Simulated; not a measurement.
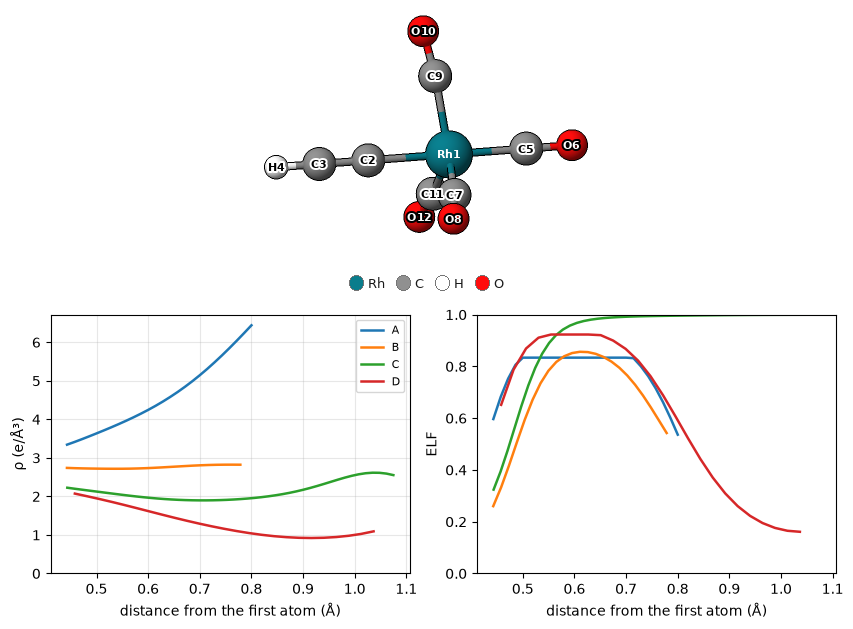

*C6HO4Rh (Rh(CCH)(CO)4). Electron density and ELF along straight lines between neighbouring atoms. The curves leave out the atomic cores. The structure is drawn too.*

Geometry: r2SCAN-D4/def2-SVP; core potentials replace the inner electrons of Rh.

The calculation used RKS PBE0-D4/def2-TZVP.

```xyz
12

Rh   -0.0027    0.0060   -0.5377
C     0.0065   -0.0163    1.4781
C     0.0120   -0.0300    2.6992
H     0.0169   -0.0420    3.7741
C    -0.0117    0.0275   -2.4661
O    -0.0173    0.0402   -3.6090
C     1.9419    0.0036   -0.3414
O     3.0646    0.0010   -0.1269
C    -0.9730    1.6873   -0.3098
O    -1.5322    2.6566   -0.0772
C    -0.9729   -1.6798   -0.3470
O    -1.5321   -2.6541   -0.1363
```

### Which curve belongs to which contact (C–C, C–H, C–O and C–Rh)? The first atom named is at distance zero.

Curve A: C–O (1.14 Å): the density is about 4.1 e/Å³ at the midpoint; the ELF peaks at about 0.85 between the atoms; a multiple bond. Curve B: C–C (1.22 Å): ρ at the midpoint is about 2.7 e/Å³; the ELF peaks at about 0.85 between the atoms: a multiple bond. Curve C: C–H (1.07 Å): ρ is about 2.1 e/Å³ halfway; the ELF climbs to about 1 towards the hydrogen, as it does in any bond to H; a covalent bond by its length. Curve D: C–Rh (1.93 Å): ρ at the midpoint is about 0.95 e/Å³; the ELF peaks at about 0.90 in the valence shell of C, 0.6 Å from its nucleus, and is about 0.20 at the midpoint.

Run time: the PBE0-D4/def2-TZVP single point behind this (12 atoms in its input) took 19 s (wall time) on 4 threads of Arm Neoverse N1. Launch command: `dft run in.yaml --threads 4 --pin off --events-out ev --progress --plain --max-ram 8704MiB`. The host was shared with other jobs. The program was a development build.
